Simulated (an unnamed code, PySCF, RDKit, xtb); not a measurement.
# C5H9NOS: ranking a sample of isomers, part 2 of 3

Which of a sample of isomers of C5H9NOS is the most stable in the gas at 298.15 K, and what are its properties? The sample is small against all isomers, and the most stable one of this formula need not be in it.

xtb, the unnamed code and PySCF; isolated molecules.

## Step 7: Harmonic analysis of the finalists

The lowest few go on as finalists. In this search the thermal terms come from GFN2-xTB at its own nearest minimum. The first, c830a:

Contents of start.xyz:

```xyz
17
c830a
C     -0.103176     1.259644     0.935531
C     -1.132796     0.267059     0.391643
C     -0.820984    -0.172271    -1.008084
C     -1.706053     0.017805    -2.050531
C     -1.476489    -0.372065    -3.413109
N     -2.465411    -0.106883    -4.295361
O      0.360285    -0.732929    -1.131149
S     -0.062802    -1.128119    -3.968226
H     -0.333767     1.527698     1.977392
H     -0.092853     2.184475     0.337666
H      0.905721     0.823810     0.904398
H     -2.147797     0.691890     0.423490
H     -1.137492    -0.637847     1.026532
H     -2.657216     0.501397    -1.807666
H     -3.326844     0.339856    -4.006683
H     -2.340205    -0.366962    -5.266170
H      0.478114    -0.986745    -2.121241
```

Started as:

```sh
xtb start.xyz --gfn 2 --ohess tight
```

Standard output, cut to the lines that bear on the results:

```text
[...]
         ::                     SUMMARY                     ::
         :::::::::::::::::::::::::::::::::::::::::::::::::::::
         :: total energy             -25.519695356081 Eh    ::
         :: gradient norm              0.000224591523 Eh/a0 ::
         :: HOMO-LUMO gap              2.062067845574 eV    ::
         ::.................................................::
         :: SCC energy               -25.829938715484 Eh    ::
         :: -> isotropic ES            0.037374404452 Eh    ::
         :: -> anisotropic ES          0.001050728510 Eh    ::
         :: -> anisotropic XC          0.009916219291 Eh    ::
         :: -> dispersion             -0.012218888792 Eh    ::
         :: repulsion energy           0.310243359403 Eh    ::
         :: add. restraining           0.000000000000 Eh    ::
         :: total charge              -0.000000000000 e     ::
         :::::::::::::::::::::::::::::::::::::::::::::::::::::
[...]
          | TOTAL ENERGY              -25.519695356081 Eh   |
          | TOTAL ENTHALPY            -25.375497106616 Eh   |
          | TOTAL FREE ENERGY         -25.420696999950 Eh   |
          | GRADIENT NORM               0.000224163938 Eh/α |
[...]
```

## Step 8: Thermal terms of the finalists

As xtb prints them, at 298.15 K, with its own treatment of low modes:

```csv
label,SMILES,spin,lowest mode (cm⁻¹),zero-point (kcal/mol),G − E (kcal/mol)
c830a,CC/C(O)=C/C(N)=S,singlet,30,83.9,62.1
c709b,CCC(=O)CC(N)=S,singlet,27,84.4,62.3
c442b,CCC(=O)/C=C(\N)S,singlet,37,81.7,59.5
c078b,C/C=C(\O)CC(N)=S,singlet,47,83.8,61.8
c564a,C/C=C(/O)CC(N)=S,singlet,37,84.0,61.9
c602a,CCC(=O)CC(=N)S,singlet,36,82.5,60.4
```

## Step 9: The final energy

Single points at CCSD(T)/def2-SVP + MP2/def2-TZVPP - MP2/def2-SVP on the refined geometries decide the order.

c830a, CCSD(T)/def2-SVP:

Contents of input.yaml:

```yaml
crystal:
  periodic: [false, false, false]
  atoms:
    - {symbol: C, position_ang: [-0.103176, 1.259644, 0.935531]}
    - {symbol: C, position_ang: [-1.132796, 0.267059, 0.391643]}
    - {symbol: C, position_ang: [-0.820984, -0.172271, -1.008084]}
    - {symbol: C, position_ang: [-1.706053, 0.017805, -2.050531]}
    - {symbol: C, position_ang: [-1.476489, -0.372065, -3.413109]}
    - {symbol: "N", position_ang: [-2.465411, -0.106883, -4.295361]}
    - {symbol: O, position_ang: [0.360285, -0.732929, -1.131149]}
    - {symbol: S, position_ang: [-0.062802, -1.128119, -3.968226]}
    - {symbol: H, position_ang: [-0.333767, 1.527698, 1.977392]}
    - {symbol: H, position_ang: [-0.092853, 2.184475, 0.337666]}
    - {symbol: H, position_ang: [0.905721, 0.823810, 0.904398]}
    - {symbol: H, position_ang: [-2.147797, 0.691890, 0.423490]}
    - {symbol: H, position_ang: [-1.137492, -0.637847, 1.026532]}
    - {symbol: H, position_ang: [-2.657216, 0.501397, -1.807666]}
    - {symbol: H, position_ang: [-3.326844, 0.339856, -4.006683]}
    - {symbol: H, position_ang: [-2.340205, -0.366962, -5.266170]}
    - {symbol: H, position_ang: [0.478114, -0.986745, -2.121241]}
basis:
  gaussian: {orbitals: def2-SVP}
magnetization: {spin_polarized: false, initial_magnetization: 0}
correlation: {method: ccsd_t, frozen_orbitals: {C: 1, S: 5, H: 0, "N": 1, O: 1}}
```

Started as:

```sh
dft run input.yaml --threads 2 --pin off --max-ram 5220MiB --events-out events.jsonl --progress --plain --runs-dir runs
```

Standard output, cut to the lines that bear on the results:

```text
Warning: RAYON_NUM_THREADS=2 ignored (pool sized by the plan → 2); use --threads N
Functional definition: HF
  name "HF"
[...]
1632 factors; integrals over basis functions are off by at most 1.2e-3 eV
[...]
mean field -19620.98008563 eV, -721.0577185689 hartree, gradient 1.9e-6 eV, S^2 0.000000; 0 other end points of the search recorded, 0 dependent functions left out
12 core orbitals not correlated: weight in the atoms' cores, before any rotation towards them, 1.000 or more for the frozen orbitals, at most 0.000 for the correlated occupied ones
reference -19620.98008563 eV, -721.0577185689 hartree; 23, 23 occupied and 126, 126 virtual orbitals, 1632 factors
second order -31.66553270 eV of doubles, -0.00000000 eV of singles
cycle   1  -32.34773908 eV  change   -6.8e-1 eV  update   1.5e-1
[...]
cycle  11  -33.42901301 eV  change    1.1e-5 eV  update   2.4e-5
perturbative correction -1.22439250 eV, -0.0449955943 hartree
Total energy: -19655.63349114 eV, -722.3312077324 hartree
```

It took 53 s on 2 threads of Intel Xeon Gold 6455B (Sapphire Rapids), shared host; peak memory 1.8 GiB.

## Step 10: c830a at MP2/def2-TZVPP

Contents of input.yaml:

```yaml
crystal:
  periodic: [false, false, false]
  atoms:
    - symbol: C
      position_ang: [-0.103176, 1.259644, 0.935531]
    - symbol: C
      position_ang: [-1.132796, 0.267059, 0.391643]
    - symbol: C
      position_ang: [-0.820984, -0.172271, -1.008084]
    - symbol: C
      position_ang: [-1.706053, 0.017805, -2.050531]
    - symbol: C
      position_ang: [-1.476489, -0.372065, -3.413109]
    - symbol: N
      position_ang: [-2.465411, -0.106883, -4.295361]
    - symbol: O
      position_ang: [0.360285, -0.732929, -1.131149]
    - symbol: S
      position_ang: [-0.062802, -1.128119, -3.968226]
    - symbol: H
      position_ang: [-0.333767, 1.527698, 1.977392]
    - symbol: H
      position_ang: [-0.092853, 2.184475, 0.337666]
    - symbol: H
      position_ang: [0.905721, 0.823810, 0.904398]
    - symbol: H
      position_ang: [-2.147797, 0.691890, 0.423490]
    - symbol: H
      position_ang: [-1.137492, -0.637847, 1.026532]
    - symbol: H
      position_ang: [-2.657216, 0.501397, -1.807666]
    - symbol: H
      position_ang: [-3.326844, 0.339856, -4.006683]
    - symbol: H
      position_ang: [-2.340205, -0.366962, -5.266170]
    - symbol: H
      position_ang: [0.478114, -0.986745, -2.121241]
basis:
  gaussian: {orbitals: def2-TZVPP}
correlation: {method: mp2, frozen_orbitals: {C: 1, S: 5, H: 0, "N": 1, O: 1}}
```

Started as:

```sh
dft run input.yaml --threads 2 --pin off --max-ram 5220MiB --events-out events.jsonl --progress --plain --runs-dir runs
```

Standard output, cut to the lines that bear on the results:

```text
Warning: RAYON_NUM_THREADS=2 ignored (pool sized by the plan → 2); use --threads N
Functional definition: HF
  name "HF"
[...]
2303 factors; integrals over basis functions are off by at most 1.2e-3 eV
[...]
mean field -19634.73840052 eV, -721.5633273153 hartree, gradient 2.7e-6 eV, S^2 0.000000; 0 other end points of the search recorded, 0 dependent functions left out
12 core orbitals not correlated: weight in the atoms' cores, before any rotation towards them, 1.000 or more for the frozen orbitals, at most 0.000 for the correlated occupied ones
reference -19634.73840052 eV, -721.5633273153 hartree; 23, 23 occupied and 350, 350 virtual orbitals, 2303 factors
second order -39.41811374 eV of doubles, -0.00000000 eV of singles
Total energy: -19674.15651426 eV, -723.0119162768 hartree
```

Run time: 14 s. Hardware: 2 threads of Intel Xeon Gold 6455B (Sapphire Rapids), shared host; peak memory 1.6 GiB.

## Step 11: c709b at CCSD(T)/def2-SVP

Contents of input.yaml:

```yaml
crystal:
  periodic: [false, false, false]
  atoms:
    - {symbol: C, position_ang: [-1.216306, 1.573792, 0.425454]}
    - {symbol: C, position_ang: [-1.561714, 0.378507, -0.443881]}
    - {symbol: C, position_ang: [-0.404279, -0.134866, -1.264424]}
    - {symbol: C, position_ang: [-0.656646, -1.409927, -2.058143]}
    - {symbol: C, position_ang: [-0.091004, -1.450435, -3.470663]}
    - {symbol: N, position_ang: [1.153205, -0.959350, -3.585534]}
    - {symbol: O, position_ang: [0.675310, 0.432699, -1.279099]}
    - {symbol: S, position_ang: [-0.954477, -2.111347, -4.717455]}
    - {symbol: H, position_ang: [-0.421207, 1.321259, 1.142752]}
    - {symbol: H, position_ang: [-2.096016, 1.917966, 0.988332]}
    - {symbol: H, position_ang: [-0.845489, 2.407583, -0.188167]}
    - {symbol: H, position_ang: [-2.373659, 0.609696, -1.161097]}
    - {symbol: H, position_ang: [-1.956589, -0.470752, 0.146160]}
    - {symbol: H, position_ang: [-0.167172, -2.219337, -1.481241]}
    - {symbol: H, position_ang: [-1.725553, -1.654023, -2.101294]}
    - {symbol: H, position_ang: [1.534731, -0.407925, -2.813058]}
    - {symbol: H, position_ang: [1.559872, -0.909493, -4.513650]}
basis:
  gaussian: {orbitals: def2-SVP}
correlation: {method: ccsd_t, frozen_orbitals: {C: 1, S: 5, H: 0, "N": 1, O: 1}}
```

Started as:

```sh
dft run input.yaml --threads 2 --pin off --max-ram 5220MiB --events-out events.jsonl --progress --plain --runs-dir runs
```

Standard output, cut to the lines that bear on the results:

```text
Warning: RAYON_NUM_THREADS=2 ignored (pool sized by the plan → 2); use --threads N
Functional definition: HF
  name "HF"
[...]
1633 factors; integrals over basis functions are off by at most 1.1e-3 eV
[...]
mean field -19621.13326247 eV, -721.0633477141 hartree, gradient 2.1e-6 eV, S^2 0.000000; 0 other end points of the search recorded, 0 dependent functions left out
12 core orbitals not correlated: weight in the atoms' cores, before any rotation towards them, 1.000 or more for the frozen orbitals, at most 0.000 for the correlated occupied ones
reference -19621.13326247 eV, -721.0633477141 hartree; 23, 23 occupied and 126, 126 virtual orbitals, 1633 factors
second order -31.60025344 eV of doubles, -0.00000000 eV of singles
cycle   1  -32.31677575 eV  change   -7.2e-1 eV  update   1.5e-1
[...]
cycle  11  -33.43610485 eV  change    3.7e-5 eV  update   2.4e-5
perturbative correction -1.19745782 eV, -0.0440057631 hartree
Total energy: -19655.76682514 eV, -722.3361076668 hartree
```

It took 53 s on 2 threads of Intel Xeon Gold 6455B (Sapphire Rapids), shared host; peak memory 1.8 GiB.

## Step 12: The ranking

Energies in kcal/mol from c830a; G adds the thermal terms to the CCSD(T)/def2-SVP + MP2/def2-TZVPP - MP2/def2-SVP energy.

```
label            SMILES     spin  r2SCAN-D4/def2-SVP, relaxed  HF/def2-SVP  MP2/def2-SVP  CCSD(T)/def2-SVP + MP2/def2-TZVPP - MP2/def2-SVP     G  share at equilibrium     T1
c830a  CC/C(O)=C/C(N)=S  singlet                          0.0          0.0           0.0                                               0.0   0.0                72.3 %  0.017
c709b    CCC(=O)CC(N)=S  singlet                          3.9         -3.5          -2.0                                               0.4   0.6                27.7 %  0.016
c442b  CCC(=O)/C=C(\N)S  singlet                         10.0          6.9           7.3                                               7.9   5.2               < 0.1 %  0.015
c602a    CCC(=O)CC(=N)S  singlet                         19.3         11.1          10.5                                              11.0   9.3               < 0.1 %  0.014
c078b  C/C=C(\O)CC(N)=S  singlet                         15.5         11.8          11.3                                              10.6  10.3               < 0.1 %  0.015
c564a  C/C=C(/O)CC(N)=S  singlet                         18.1         12.0          12.3                                              12.0  11.8               < 0.1 %  0.015
```

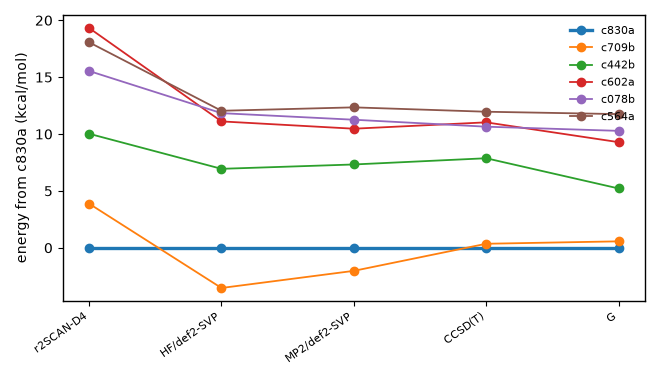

The finalists at each level, measured from c830a.

Lowest found: c830a, `CC/C(O)=C/C(N)=S`, a singlet. Bond lengths: C1–C2 1.530 Å, C2–C3 1.500 Å, C3–C4 1.381 Å, C4–C5 1.436 Å, C5–N6 1.352 Å, C3–O7 1.313 Å, C5–S8 1.697 Å, C1–H9 1.100 Å, C1–H10 1.101 Å, C1–H11 1.099 Å, C2–H12 1.101 Å, C2–H13 1.105 Å, C4–H14 1.094 Å, N6–H15 1.012 Å, N6–H16 1.013 Å, O7–H17 1.029 Å. Some angles: C1–C2–C3 112.4°, C2–C3–C4 122.1°, C2–C3–O7 113.5°, C4–C3–O7 124.4°, C3–C4–C5 125.2°, C4–C5–N6 116.7°, C4–C5–S8 124.4°, N6–C5–S8 118.9°, C1–C2–H12 111.1°, C1–C2–H13 109.3°.

```xyz
17

C    -0.1032    1.2596    0.9355
C    -1.1328    0.2671    0.3916
C    -0.8210   -0.1723   -1.0081
C    -1.7061    0.0178   -2.0505
C    -1.4765   -0.3721   -3.4131
N    -2.4654   -0.1069   -4.2954
O     0.3603   -0.7329   -1.1311
S    -0.0628   -1.1281   -3.9682
H    -0.3338    1.5277    1.9774
H    -0.0929    2.1845    0.3377
H     0.9057    0.8238    0.9044
H    -2.1478    0.6919    0.4235
H    -1.1375   -0.6378    1.0265
H    -2.6572    0.5014   -1.8077
H    -3.3268    0.3399   -4.0067
H    -2.3402   -0.3670   -5.2662
H     0.4781   -0.9867   -2.1212
```

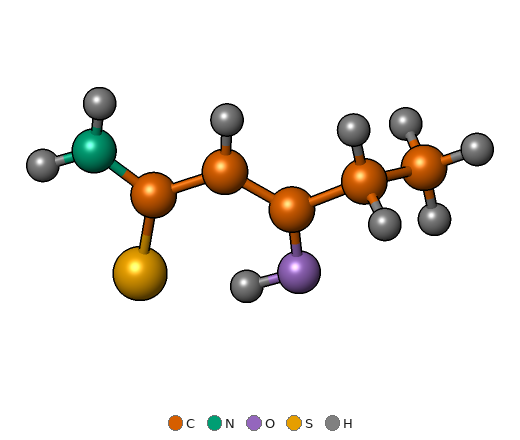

The lowest structure found, seen from a chosen angle (carbon orange, nitrogen teal, oxygen purple, sulfur amber, hydrogen grey).

## Step 13: Density, orbitals and dipole (PBE0/def2-SVPD)

Contents of input.yaml:

```yaml
crystal:
  periodic: [false, false, false]
  atoms:
    - symbol: C
      position_ang: [-0.103176, 1.259644, 0.935531]
    - symbol: C
      position_ang: [-1.132796, 0.267059, 0.391643]
    - symbol: C
      position_ang: [-0.820984, -0.172271, -1.008084]
    - symbol: C
      position_ang: [-1.706053, 0.017805, -2.050531]
    - symbol: C
      position_ang: [-1.476489, -0.372065, -3.413109]
    - symbol: "N"
      position_ang: [-2.465411, -0.106883, -4.295361]
    - symbol: O
      position_ang: [0.360285, -0.732929, -1.131149]
    - symbol: S
      position_ang: [-0.062802, -1.128119, -3.968226]
    - symbol: H
      position_ang: [-0.333767, 1.527698, 1.977392]
    - symbol: H
      position_ang: [-0.092853, 2.184475, 0.337666]
    - symbol: H
      position_ang: [0.905721, 0.823810, 0.904398]
    - symbol: H
      position_ang: [-2.147797, 0.691890, 0.423490]
    - symbol: H
      position_ang: [-1.137492, -0.637847, 1.026532]
    - symbol: H
      position_ang: [-2.657216, 0.501397, -1.807666]
    - symbol: H
      position_ang: [-3.326844, 0.339856, -4.006683]
    - symbol: H
      position_ang: [-2.340205, -0.366962, -5.266170]
    - symbol: H
      position_ang: [0.478114, -0.986745, -2.121241]
basis:
  gaussian:
    orbitals: def2-SVPD
hamiltonian:
  xc: pbe0
output: {forces: true, orbitals: {seedname: orbitals}}
```

Started as:

```sh
dft run input.yaml --threads 2 --pin off --max-ram 5220MiB --events-out events.jsonl --progress --plain --runs-dir runs
```

Standard output, cut to the lines that bear on the results:

```text
Warning: RAYON_NUM_THREADS=2 ignored (pool sized by the plan → 2); use --threads N
Functional definition: PBE0
  name "PBE0"
[...]
2056 factors; their error is unknown
[...]
mean field -19681.67132559 eV, -723.2880804993 hartree, gradient 2.5e-5 eV, S^2 0.000000; 0 other end points of the search recorded, 0 dependent functions left out
[...]
reference -19681.67137163 eV, -723.2880821913 hartree; 35, 35 occupied and 207, 207 virtual orbitals, 2056 factors
[...]
Atom 12 at    -1.137492    -0.637847     1.026532 Å, force    -0.007802     0.067639    -0.060361 eV/Å
Atom 13 at    -2.657216     0.501397    -1.807666 Å, force     0.093457    -0.045635    -0.019581 eV/Å
Atom 14 at    -3.326844     0.339856    -4.006683 Å, force     0.125757    -0.073295    -0.083539 eV/Å
Atom 15 at    -2.340205    -0.366962    -5.266170 Å, force    -0.063989     0.061542     0.155715 eV/Å
Atom 16 at     0.478114    -0.986745    -2.121241 Å, force     0.063094     0.045716     0.439734 eV/Å
Dipole moment:    -0.822092     0.427224     0.176221 e Å
```

Run time: 9.3 s. Hardware: 2 threads of Intel Xeon Gold 6455B (Sapphire Rapids), shared host; peak memory 0.94 GiB.

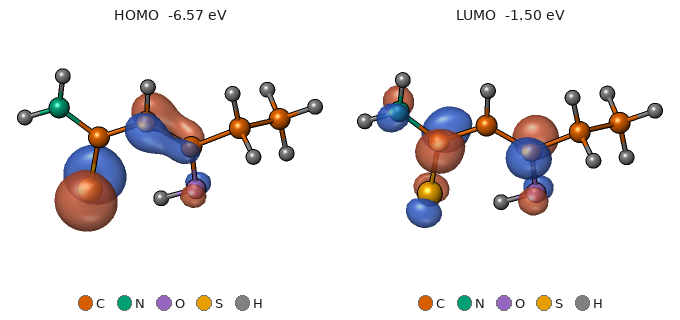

Frontier orbitals of this run, surfaces at ±0.2 Å^-3/2.

(Continued in part 3 of 3.)
